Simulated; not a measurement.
# How bonds meet in 65SiO₂–28SrO–8Al₂O₃ (mol %) glass

A 65SiO₂–28SrO–8Al₂O₃ (mol %) glass at 3.07 g/cm³. 115 atoms were held at 4000 K as a melt, then quenched to 300 K at 20 K/ps, with the pair potential of Pedone and co-workers (2006). After that the atoms were relaxed with LDA in the fixed cell. At this density LDA finds a pressure of −3.8 GPa: the cell would rather shrink.

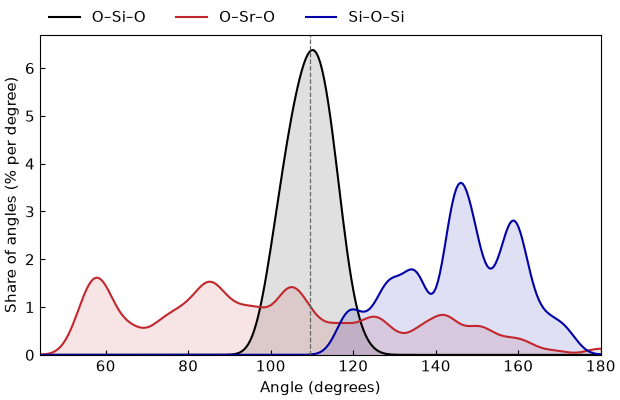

The O–Si–O angles average 109.4° with a standard deviation of 5.1°; every Si atom has four neighbours, and a regular tetrahedron has 109.5° (dashed). The O–Sr–O angles average 100.0° with a standard deviation of 31.0°; 5 of the 11 Sr atoms have six neighbours, 4 seven and 2 five, counted to 3.2 Å. The Si–O–Si angles average 145.8° with a standard deviation of 13.7°. The curves are smoothed by 3°.

Values given without a source come from calculations.

Cost of the run (relaxation of atoms, LDA, Sr11Al6Si26O72, 115 atoms, k-mesh 1×1×1, cutoff 420 eV): 6.4 min of wall time on 4 threads of Intel Xeon Platinum 8259CL at 2.50GHz (Skylake/Cascade Lake), shared host.
